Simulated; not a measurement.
# PtC: a phonon dispersion with imaginary modes

PtC (space group Fm3̄m, No. 225), a = 4.417 Å. The plot shows phonons computed with PBEsol by linear response on a 4 × 4 × 4 mesh of wavevectors (a plane-wave cutoff of 420 eV and 16 × 16 × 16 k-points), at the computed lattice constants.

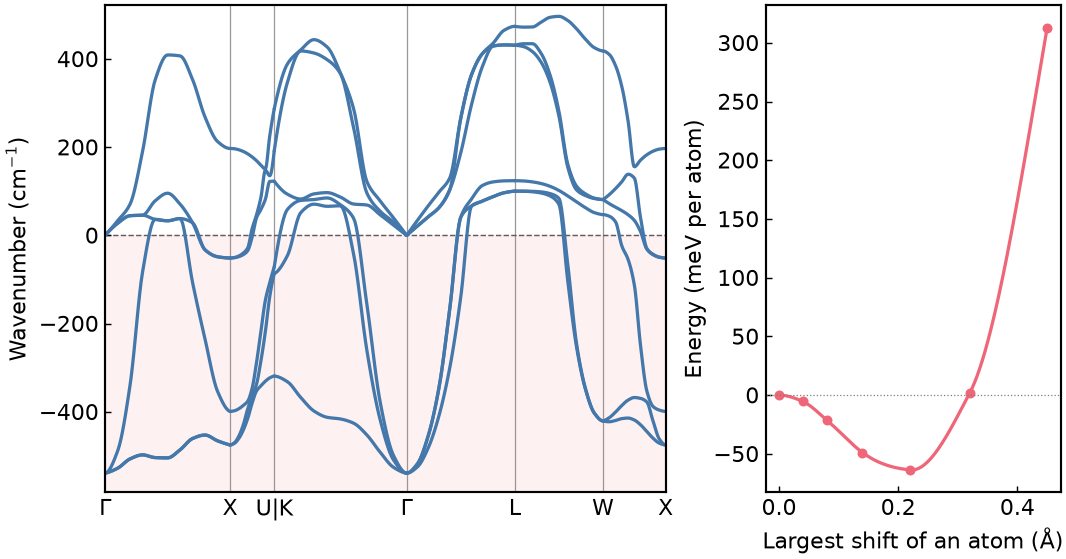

What lies below zero in the plot are imaginary frequencies. Five branches dip below zero; the softest mode has 539i cm⁻¹, at Γ. A static lattice of this kind isn't a minimum of the energy with PBEsol: displacing the atoms along the softest mode lowers it. The right-hand panel shows the energy as the atoms are moved along this pattern in the fixed cell: it falls to −63.8 meV per atom at a shift of about 0.22 Å and then rises again, one side of a double well. Interpolated over the whole Brillouin zone, roughly 26 % of the modes are imaginary. Vibrations at finite temperature, which this calculation leaves out, can still hold such a structure together.

This is a hypothetical crystal: its structure was drawn up for calculations, not measured.

Run time: 4.3 min on 4 threads of Arm Neoverse V2, shared host (DFPT phonons, PBEsol, PtC, 2 atoms, k-mesh 16×16×16, cutoff 420 eV, q-mesh 4×4×4).
